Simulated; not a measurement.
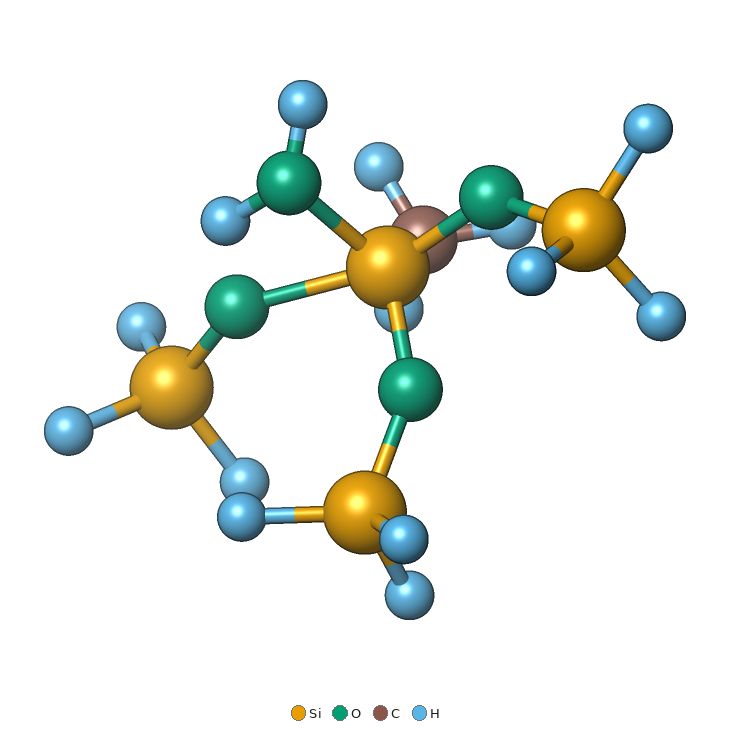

Computed geometry: PBE0-D4/def2-TZVP saddle-point search. Properties computed with RHF-CCSD(T), frozen core/def2-TZVPP.

### Give the T1 diagnostic at this level.

0.012.

Cost: the CCSD(T)/def2-TZVPP run behind this (23 atoms in its input) took 75 s of wall time on one NVIDIA H100 GPU, with 4 threads of AMD EPYC 7R13. The host and GPU were shared, so the time is rough. The program was a development build.
